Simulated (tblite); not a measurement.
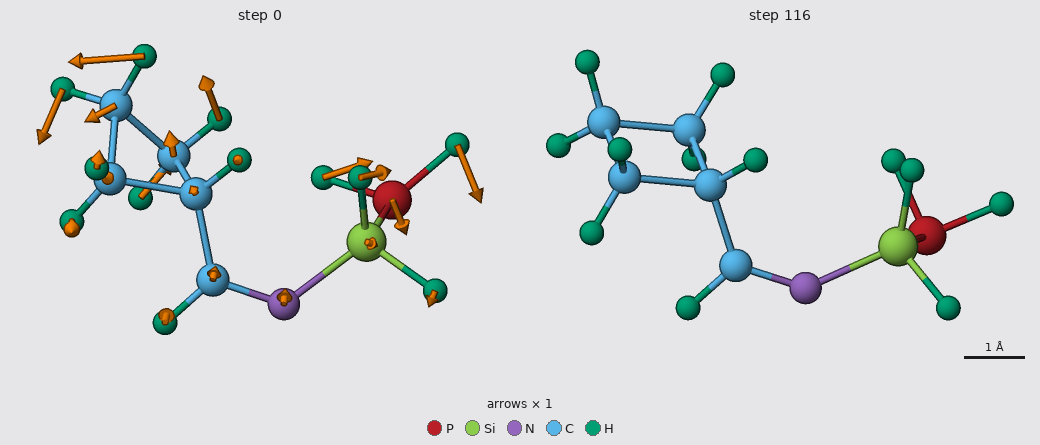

The structure of C5H12NPSi before (left) and after (right) a relaxation, at one scale. The orange arrows give the displacements, at their true length.

A ball-and-stick model, seen from a free direction.

Method: tblite 0.8.0, GFN2-xTB geometry optimisation, gas phase. 

What changed between the two?

Answer. An H atom moves most after the best rigid fit: 1.35 Å. Largest moves by element: H 1.35 Å, P 0.73 Å, C 0.61 Å, N 0.37 Å, Si 0.27 Å. Among the contacts that change: P–Si 2.182 → 2.247 Å, H–P 1.438 → 1.383 Å, C–H 1.122 → 1.087 Å, N–Si 1.743 → 1.708 Å. Bond angles that change, for instance: H–P–H 114.9° → 92.0°, Si–P–H 113.9° → 94.1°, Si–P–H 114.2° → 95.6°. Among other motions, torsion angles change about C–C by about 35°, C–C by about 35°, C–C by about 35°. The energy falls by 39.0 kcal/mol in 116 geometry steps. The run took 1.1 s on 1 thread of Arm Neoverse V1, on a shared host.
